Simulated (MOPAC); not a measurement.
## C2H6BClOSi: property calculation (part 1 of 2)

System: C2H6BClOSi, SMILES C=C(O)B([SiH3])Cl.
Method: PM7-HH, closed shell, dispersion built in, COSMO solvent methanol (MOPAC 23.2.5).

The atoms were displaced at random from an optimised geometry.

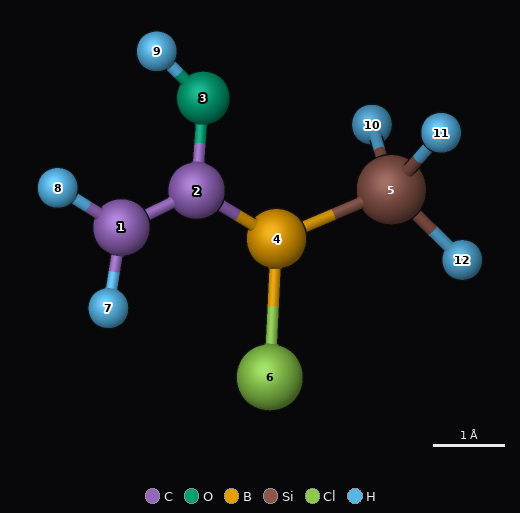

Fig. 1: The input geometry (ball-and-stick view, seen at a tilt; atoms are numbered from 1 in the order of the input).

**The input (input.mop)**
```
PM7-HH EPS=32.6 VECTORS LOCALIZE BONDS BONDS 1SCF AUX(PRECISION=9) THREADS=1
PM7-HH properties
C=C(O)B([SiH3])Cl
C -1.008686 1 1.404415 1 1.160164 1
C -0.161400 1 0.721743 1 0.561060 1
O 1.059020 1 1.182457 1 0.432072 1
B -0.405559 1 -0.479100 1 -0.236904 1
Si 0.786991 1 -1.554401 1 -1.221352 1
Cl -2.224195 1 -1.197760 1 -0.139814 1
H -2.119041 1 1.099827 1 1.245869 1
H -0.810094 1 2.383253 1 1.698784 1
H 1.430253 1 2.001974 1 0.799468 1
H 1.369589 1 -0.755333 1 -2.404576 1
H 1.919295 1 -2.003134 1 -0.381409 1
H 0.234220 1 -2.802995 1 -1.758738 1
```

Run on 1 thread of Arm Neoverse N1, 16 GiB of memory available, shared host.

Launch command:
```bash
mopac input.mop
```

**Output**
```
MOPAC v23.2.5
PM7-HH CALCULATION RESULTS

 *  PM7        - The PM7 Hamiltonian to be used
 *  EPS=32.6   - USE COSMO IMPLICIT SOLVATION MODEL
 *  1SCF       - DO 1 SCF AND THEN STOP
 *  THREADS=1  - MULTI-THREADING NOT USED
 *  AUX        - OUTPUT AUXILIARY INFORMATION
 *  VECTORS    - FINAL EIGENVECTORS TO BE PRINTED
 *  BONDS      - FINAL BOND-ORDER MATRIX TO BE PRINTED
 *  LOCALIZE   - LOCALIZED ORBITALS TO BE PRINTED
PM7-HH EPS=32.6 VECTORS LOCALIZE BONDS BONDS 1SCF AUX(PRECISION=9) THREADS=1
 PM7-HH properties
 C=C(O)B([SiH3])Cl
   ATOM   CHEMICAL          X               Y               Z
  NUMBER   SYMBOL      (ANGSTROMS)     (ANGSTROMS)     (ANGSTROMS)

     1       C         -1.00868600  *   1.40441500  *   1.16016400  *
     2       C         -0.16140000  *   0.72174300  *   0.56106000  *
     3       O          1.05902000  *   1.18245700  *   0.43207200  *
     4       B         -0.40555900  *  -0.47910000  *  -0.23690400  *
     5      Si          0.78699100  *  -1.55440100  *  -1.22135200  *
     6      Cl         -2.22419500  *  -1.19776000  *  -0.13981400  *
     7       H         -2.11904100  *   1.09982700  *   1.24586900  *
     8       H         -0.81009400  *   2.38325300  *   1.69878400  *
     9       H          1.43025300  *   2.00197400  *   0.79946800  *
    10       H          1.36958900  *  -0.75533300  *  -2.40457600  *
    11       H          1.91929500  *  -2.00313400  *  -0.38140900  *
    12       H          0.23422000  *  -2.80299500  *  -1.75873800  *

          CARTESIAN COORDINATES

    NO.       ATOM           X           Y           Z

     1         C         -1.0087      1.4044      1.1602
     2         C         -0.1614      0.7217      0.5611
     3         O          1.0590      1.1825      0.4321
     4         B         -0.4056     -0.4791     -0.2369
     5        Si          0.7870     -1.5544     -1.2214
     6        Cl         -2.2242     -1.1978     -0.1398
     7         H         -2.1190      1.0998      1.2459
     8         H         -0.8101      2.3833      1.6988
     9         H          1.4303      2.0020      0.7995
    10         H          1.3696     -0.7553     -2.4046
    11         H          1.9193     -2.0031     -0.3814
    12         H          0.2342     -2.8030     -1.7587

           Empirical Formula: C2 H6 O B Si Cl  =    12 atoms

      MOLECULAR POINT GROUP   :   Cs

      RHF CALCULATION, NO. OF DOUBLY OCCUPIED LEVELS = 17

 -------------------------------------------------------------------------------
 PM7-HH EPS=32.6 VECTORS LOCALIZE BONDS BONDS 1SCF AUX(PRECISION=9) THREADS=1
 PM7-HH properties
 C=C(O)B([SiH3])Cl

     1SCF WAS SPECIFIED, SO BFGS WAS NOT USED
     SCF FIELD WAS ACHIEVED

                              PM7-HH CALCULATION

          FINAL HEAT OF FORMATION =        -14.01650 KCAL/MOL =     -58.64504 KJ/MOL
          VAN DER WAALS AREA      =        155.01 SQUARE ANGSTROMS

          DIELECTRIC ENERGY       =         -0.31768 EV
          COSMO AREA              =        155.01 SQUARE ANGSTROMS
          COSMO VOLUME            =        152.06 CUBIC ANGSTROMS

          IONIZATION POTENTIAL    =         10.308222 EV
          HOMO LUMO ENERGIES (EV) =        -10.308 -1.807
          NO. OF FILLED LEVELS    =         17
          MOLECULAR WEIGHT        =        120.4173         POINT GROUP:  Cs

          MOLECULAR DIMENSIONS (Angstroms)

            Atom       Atom       Distance
            H    12    H     8     6.31999
            H     9   Cl     6     4.24801
            H    10    H    11     2.43969

          SCF CALCULATIONS        =          2

          WALL-CLOCK TIME         =      0.023 SECONDS
          COMPUTATION TIME        =      0.024 SECONDS

   ATOM   CHEMICAL          X               Y               Z
  NUMBER   SYMBOL      (ANGSTROMS)     (ANGSTROMS)     (ANGSTROMS)

     1       C         -1.00868600  *   1.40441500  *   1.16016400  *
     2       C         -0.16140000  *   0.72174300  *   0.56106000  *
     3       O          1.05902000  *   1.18245700  *   0.43207200  *
     4       B         -0.40555900  *  -0.47910000  *  -0.23690400  *
     5      Si          0.78699100  *  -1.55440100  *  -1.22135200  *
     6      Cl         -2.22419500  *  -1.19776000  *  -0.13981400  *
     7       H         -2.11904100  *   1.09982700  *   1.24586900  *
     8       H         -0.81009400  *   2.38325300  *   1.69878400  *
     9       H          1.43025300  *   2.00197400  *   0.79946800  *
    10       H          1.36958900  *  -0.75533300  *  -2.40457600  *
    11       H          1.91929500  *  -2.00313400  *  -0.38140900  *
    12       H          0.23422000  *  -2.80299500  *  -1.75873800  *

                             CARTESIAN COORDINATES

   1    C       -1.008686000     1.404415000     1.160164000
   2    C       -0.161400000     0.721743000     0.561060000
   3    O        1.059020000     1.182457000     0.432072000
   4    B       -0.405559000    -0.479100000    -0.236904000
   5   Si        0.786991000    -1.554401000    -1.221352000
   6   Cl       -2.224195000    -1.197760000    -0.139814000
   7    H       -2.119041000     1.099827000     1.245869000
   8    H       -0.810094000     2.383253000     1.698784000
   9    H        1.430253000     2.001974000     0.799468000
  10    H        1.369589000    -0.755333000    -2.404576000
  11    H        1.919295000    -2.003134000    -0.381409000
  12    H        0.234220000    -2.802995000    -1.758738000

           Empirical Formula: C2 H6 O B Si Cl  =    12 atoms

      MOLECULAR POINT GROUP   :   Cs

                EIGENVECTORS

   Root No.       9        10        11        12        13        14        15        16

                 8 a'      9 a'     10 a'      2 a"     11 a'     12 a'      3 a"     13 a'

               -13.830   -12.940   -12.548   -12.391   -12.064   -11.968   -11.788   -10.764

  S   C    1   -0.0178   -0.0102    0.0767   -0.0035   -0.0521   -0.0202    0.0035    0.0385
  Px  C    1    0.0790    0.2672    0.3654    0.0337    0.0076    0.1732    0.0190    0.0656
  Py  C    1    0.2300    0.3425    0.0147    0.0372    0.2064    0.1077   -0.0371   -0.1199
  Pz  C    1    0.1101    0.1464   -0.0564    0.0118    0.1175    0.0136    0.0225   -0.0451
  S   C    2   -0.0119    0.0977   -0.0031    0.0015    0.0881   -0.0422   -0.0185   -0.0552
  Px  C    2    0.0859   -0.0359   -0.2027   -0.0109    0.0497   -0.0283   -0.0004   -0.0216
  Py  C    2   -0.0422   -0.2324    0.0812   -0.0029   -0.2261    0.0534    0.0250    0.1409
  Pz  C    2   -0.0520   -0.1188    0.1172   -0.0228   -0.1454    0.0350    0.0445    0.1164
  S   O    3   -0.0645   -0.0734    0.2052    0.0096   -0.0980    0.0706    0.0199    0.0150
  Px  O    3   -0.0960    0.2342    0.4242   -0.0154   -0.0051    0.0857   -0.0380    0.0280
  Py  O    3    0.0879    0.0862   -0.3685    0.0500    0.1474   -0.1448    0.0357   -0.0248
  Pz  O    3    0.0886   -0.0338   -0.3714   -0.1326    0.0968   -0.0810   -0.1278   -0.0601
  S   B    4    0.3386    0.1673   -0.0611   -0.0150    0.0444   -0.0964   -0.0263    0.1437
  Px  B    4   -0.2028    0.2576   -0.0234   -0.0186    0.0659   -0.3145   -0.0071    0.3064
  Py  B    4   -0.2035    0.1742   -0.0728   -0.0363    0.2392    0.0982   -0.1028   -0.3064
  Pz  B    4   -0.0674    0.0710   -0.0554    0.1355    0.1605    0.1126    0.1179   -0.2911
  S  Si    5   -0.0718   -0.0027   -0.0166   -0.0279   -0.0086    0.0035    0.0060    0.0686
  Px Si    5   -0.2966    0.1754   -0.1897    0.1361   -0.3370    0.2774    0.0228   -0.3599
  Py Si    5    0.1019    0.3277   -0.1275   -0.4144   -0.3483   -0.0614    0.0994    0.2022
  Pz Si    5    0.1120    0.1635   -0.0836    0.5389   -0.2201   -0.1593   -0.1370    0.2529
  x2 Si    5    0.0294    0.0079   -0.0212    0.0303   -0.0738    0.0034   -0.0043   -0.0123
  xz Si    5   -0.0509   -0.0114    0.0003    0.0849    0.0018    0.0147   -0.0378   -0.0138
  z2 Si    5   -0.0169    0.0241   -0.0188   -0.0279   -0.0171    0.0119    0.0250   -0.0038
  yz Si    5    0.0292   -0.0166    0.0322    0.0366    0.0742   -0.0351   -0.0190    0.0312
  xy Si    5   -0.0318   -0.0396    0.0318   -0.0398    0.0466    0.0079    0.0246   -0.0263
  S  Cl    6   -0.1156    0.0342    0.0046   -0.0031    0.0195   -0.0258   -0.0044    0.0075
  Px Cl    6    0.6438   -0.2090    0.0619    0.0750   -0.2390    0.0916    0.2686   -0.3212
  Py Cl    6    0.1310   -0.0957   -0.2172   -0.0620    0.0874    0.7197   -0.4163    0.3869
  Pz Cl    6   -0.1125    0.0368   -0.1707    0.1861    0.2096    0.2773    0.7988    0.3360
  x2 Cl    6    0.0078    0.0042    0.0023    0.0008    0.0002   -0.0003    0.0016    0.0019
  xz Cl    6   -0.0011    0.0022   -0.0010    0.0027   -0.0007    0.0008    0.0028   -0.0015
  z2 Cl    6   -0.0042   -0.0008    0.0003   -0.0010   -0.0002    0.0002    0.0003   -0.0008
  yz Cl    6   -0.0029   -0.0046   -0.0017    0.0005    0.0012   -0.0019    0.0014    0.0003
  xy Cl    6    0.0051    0.0037   -0.0007   -0.0016   -0.0012    0.0018   -0.0012   -0.0007
  S   H    7   -0.0916   -0.2537   -0.2446   -0.0314   -0.0598   -0.1320   -0.0010    0.0140
  S   H    8    0.1789    0.3040    0.0717    0.0308    0.1596    0.0843   -0.0138   -0.0741
  S   H    9    0.0434    0.1293   -0.1561   -0.0063    0.1174   -0.0740   -0.0241   -0.0288
  S   H   10   -0.1502    0.0815   -0.0739   -0.4888   -0.1310    0.1585    0.1582   -0.1333
  S   H   11   -0.1901    0.0988   -0.1428    0.4175   -0.2609    0.1174   -0.0847   -0.1003
  S   H   12   -0.0729   -0.3154    0.1719    0.0590    0.4408   -0.0093   -0.0352   -0.0332

   Root No.      17        18        19        20        21        22        23        24

                 4 a"      5 a"     14 a'     15 a'      6 a"     22 ????   23 ????   16 a'

               -10.308    -1.807    -0.439     0.993     1.474     2.381     2.420     2.639

  S   C    1   -0.0102    0.0069    0.0332   -0.0081   -0.0051   -0.0009   -0.0001   -0.0047
  Px  C    1    0.1109   -0.0718    0.0068    0.0015   -0.1200   -0.0080    0.0140    0.0771
  Py  C    1   -0.3137    0.1827   -0.0318   -0.0180    0.2901    0.0198    0.0030   -0.0331
  Pz  C    1    0.5548   -0.3206   -0.0308    0.0630   -0.4804   -0.0398   -0.0053    0.0310
  S   C    2    0.0173   -0.0011   -0.0034   -0.1602    0.0440    0.0431    0.0083    0.2736
  Px  C    2    0.1068    0.0161    0.0912   -0.0181    0.2109    0.0416    0.1121    0.5292
  Py  C    2   -0.2305   -0.0339    0.0892    0.2179   -0.3381   -0.0635    0.0697    0.1824
  Pz  C    2    0.3509    0.0690    0.0329    0.0596    0.5867    0.0419    0.0228   -0.1376
  S   O    3    0.0037    0.0055   -0.0779    0.0134   -0.0208   -0.0138   -0.0644   -0.3064
  Px  O    3   -0.1775   -0.0196    0.0946   -0.0036   -0.0208    0.0141    0.0527    0.3355
  Py  O    3    0.2931    0.0309    0.0055   -0.0060    0.0910    0.0020   -0.0180   -0.1268
  Pz  O    3   -0.4697   -0.0594   -0.0279    0.0233   -0.1820   -0.0252   -0.0322   -0.1742
  S   B    4   -0.0141   -0.0247   -0.1996   -0.2420   -0.0585   -0.0268    0.0670   -0.1262
  Px  B    4    0.0191    0.1920    0.7357   -0.0422   -0.0945   -0.0130   -0.1513   -0.1587
  Py  B    4   -0.0721   -0.5022    0.1973    0.4561    0.1887    0.0540   -0.0210   -0.1054
  Pz  B    4    0.1328    0.7076   -0.0620    0.3526   -0.2085   -0.1598   -0.0041    0.0210
  S  Si    5   -0.0035   -0.0001   -0.0653    0.1224    0.0160   -0.0260    0.0087    0.0044
  Px Si    5    0.0118    0.0019    0.1822   -0.4300   -0.0776    0.0514    0.4917   -0.1453
  Py Si    5    0.0068   -0.0108   -0.0746    0.3236    0.0900   -0.4558    0.3718   -0.0141
  Pz Si    5   -0.0430    0.0175   -0.0983    0.3641   -0.0255    0.5091    0.2771   -0.0363
  x2 Si    5   -0.0007    0.0039   -0.0421   -0.0246    0.0043   -0.0397   -0.0806    0.0115
  xz Si    5   -0.0107   -0.0501    0.0053    0.0531    0.0375   -0.1227   -0.0229    0.0211
  z2 Si    5    0.0111    0.0598   -0.0045    0.0152   -0.0150    0.0413   -0.0511    0.0073
  yz Si    5   -0.0019    0.0035    0.0441   -0.0507   -0.0018   -0.0713    0.1040   -0.0181
  xy Si    5    0.0101    0.0449    0.0096    0.0678   -0.0090    0.0491    0.0855    0.0002
  S  Cl    6   -0.0006   -0.0009    0.0597    0.0171    0.0024    0.0019   -0.0089   -0.0034
  Px Cl    6   -0.0217   -0.0541    0.4674    0.1161    0.0228    0.0102   -0.0472   -0.0219
  Py Cl    6    0.0783    0.0875    0.1831    0.0193   -0.0138    0.0044   -0.0283   -0.0024
  Pz Cl    6   -0.1431   -0.1329   -0.0309   -0.0299    0.0249    0.0069   -0.0027    0.0031
  x2 Cl    6    0.0019    0.0016   -0.0060   -0.0019   -0.0006   -0.0006    0.0002   -0.0006
  xz Cl    6    0.0022    0.0039    0.0011   -0.0022   -0.0003    0.0005   -0.0015   -0.0003
  z2 Cl    6    0.0019   -0.0011    0.0041    0.0028    0.0002   -0.0004   -0.0009   -0.0001
  yz Cl    6    0.0019    0.0013    0.0008    0.0003    0.0001   -0.0006    0.0015    0.0010
  xy Cl    6   -0.0003   -0.0026   -0.0045   -0.0065   -0.0003    0.0006   -0.0012   -0.0004
  S   H    7    0.0104    0.0021    0.0406    0.0029    0.0186    0.0070    0.0399    0.1940
  S   H    8    0.0036   -0.0035   -0.0478   -0.0494   -0.0102    0.0053   -0.0313   -0.0959
  S   H    9    0.0009   -0.0068    0.0765   -0.0542    0.0276    0.0254    0.0829    0.4334
  S   H   10    0.0408    0.1067   -0.0798    0.1663   -0.0591    0.5451   -0.1478    0.0312
  S   H   11   -0.0267   -0.0943   -0.0823    0.1034    0.0935   -0.3831   -0.3842    0.1106
  S   H   12    0.0007   -0.0066    0.0612    0.1354    0.0196   -0.1313    0.5282   -0.0859

              NET ATOMIC CHARGES AND DIPOLE CONTRIBUTIONS

  ATOM NO.   TYPE          CHARGE      No. of ELECS.   s-Pop       p-Pop       d-Pop
    1          C          -0.417845        4.4178     1.10741     3.31044
    2          C           0.195822        3.8042     1.06849     2.73569
    3          O          -0.618970        6.6190     1.76939     4.84958
    4          B           0.298395        2.7016     0.78472     1.91689
    5         Si          -0.009339        4.0093     0.91336     2.99690     0.09908
    6         Cl          -0.360441        7.3604     1.99076     5.36663     0.00305
    7          H           0.199587        0.8004     0.80041
    8          H           0.197393        0.8026     0.80261
    9          H           0.397550        0.6025     0.60245
   10          H           0.048336        0.9517     0.95166
   11          H           0.040388        0.9596     0.95961
   12          H           0.029124        0.9709     0.97088
 DIPOLE           X         Y         Z       TOTAL
 POINT-CHG.     2.613     1.982     0.325     3.296
 HYBRID        -0.719     1.163     0.767     1.568
 SUM            1.894     3.145     1.092     3.830

          ATOMIC ORBITAL ELECTRON POPULATIONS
```
